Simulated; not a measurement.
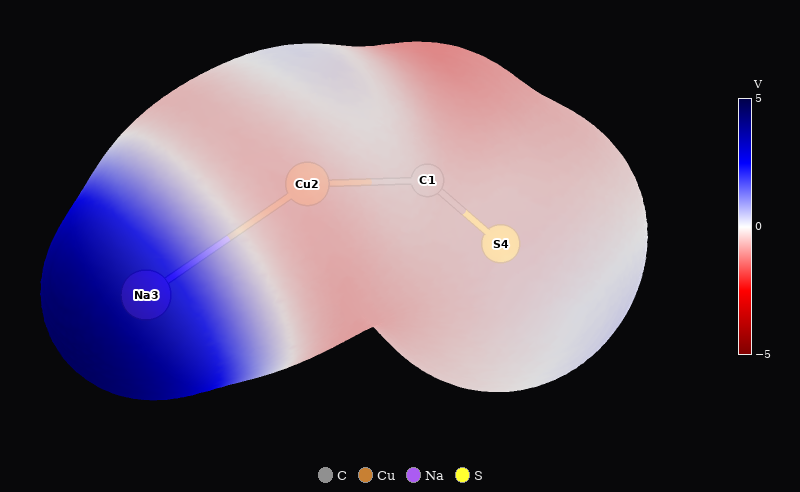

Figure 1: CCuNaS. The electrostatic potential painted on the density surface at 0.002 e/bohr³, seen at a tilt; the colour scale runs from red (negative) to blue (positive).

Geometry: PBE0-D3(BJ)/def2-SVP.

These are results of isolated molecule in a Gaussian basis; Kohn-Sham density functional theory, functional PBE0, not measurements.

The calculation's input:

```
crystal:
  periodic: [false, false, false]
  atoms:
    - {symbol: C, position_ang: [-0.383289, 1.221400, 0.726469]}
    - {symbol: Cu, position_ang: [-0.433019, -0.552492, 0.150760]}
    - {symbol: Na, position_ang: [0.058336, -2.339881, -1.855989]}
    - {symbol: S, position_ang: [-0.009778, 2.671553, 0.317720]}
basis:
  gaussian:
    orbitals: def2-TZVPD
total_charge: 0
hamiltonian:
  xc: pbe0
output:
  forces: true
  orbitals: {seedname: orbitals}
```

Command:

```sh
dft run input.yaml --threads 1 --pin off --max-ram 2610MiB --events-out events.jsonl --progress --plain --runs-dir runs
```

Which sites attract a positive test charge, and which a negative one?

Answer. A positive charge is drawn to the negative regions and a negative charge to the positive ones. The most negative region (about −1.0 V, or −23 kcal/mol for a unit charge) lies over C1, the most positive (about +4.6 V, or +106 kcal/mol for a unit charge) over Na3.

How polar is the molecule by this calculation?

Answer. Its dipole moment is 4.24 D.

The run behind this (4 atoms in its input) took 12 s of wall time on one thread of Arm Neoverse V1. The host was shared with other jobs. The program was a development build.
